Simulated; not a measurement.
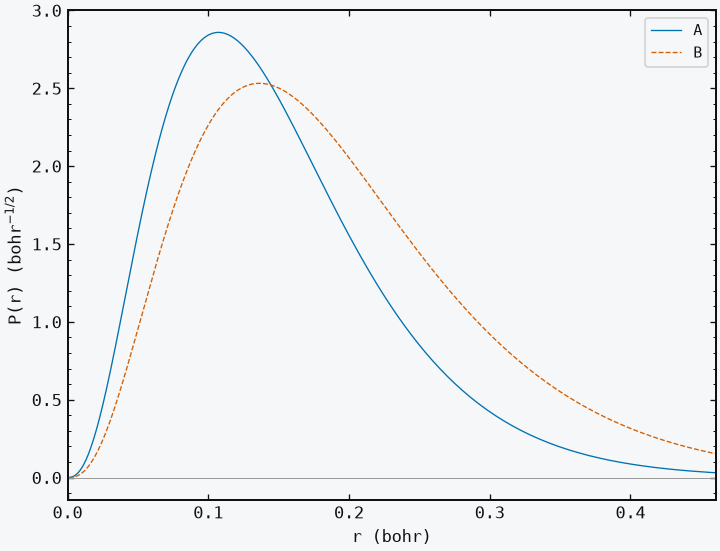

Two nuclei with the same 38 electrons, [Kr] 5s2, were computed: Pt⁴⁰⁺; Pu⁵⁶⁺. Theory: Dirac Kohn-Sham, BLYP, spin-unpolarised, spherical densities, finite nucleus (computed with the in-house radial solver).

The plot shows P(r) = r R(r) of the 3d3/2 orbital in both runs (large components where relativistic).

Question: Assign A and B.

Answer: A is Pu⁵⁶⁺ (⟨r⟩ = 0.128 bohr, eigenvalue −6994 eV); B is Pt⁴⁰⁺ (⟨r⟩ = 0.165 bohr, eigenvalue −4001 eV). The larger nuclear charge pulls the orbital in.

Cost: two timed runs behind this needed 0.07 s of wall time each, on one thread (processor not recorded).
